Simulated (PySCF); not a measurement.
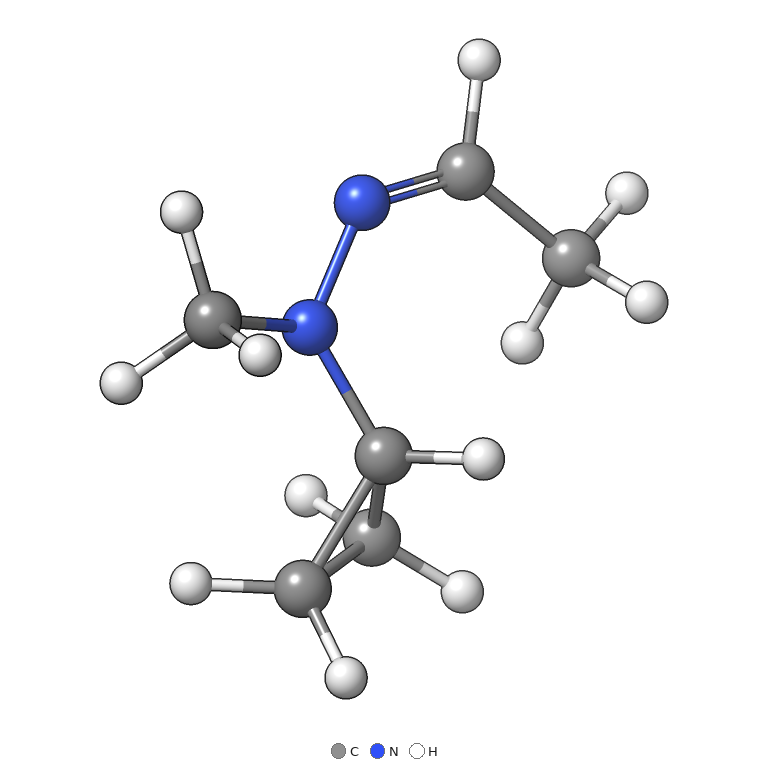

Computed geometry: GFN2-xTB optimisation. No frequency run is at hand to confirm it as a minimum. Level of theory: PBE0/pcSseg-1, gas phase (PySCF 2.14.0).

Computed properties:

The species is C6H12N2 (`C/C=N\N(C)C1CC1`).
- dipole moment: 1.99 D
- HOMO energy (Kohn–Sham orbital): −5.75 eV
- LUMO energy (Kohn–Sham orbital): 0.65 eV
- HOMO–LUMO gap: 6.41 eV

The PBE0/pcSseg-1 NMR shielding run behind this (20 atoms in its input) took 33 s of wall time on one thread of Arm Neoverse V1, with a peak memory of 0.87 GiB. The host was shared with other jobs.
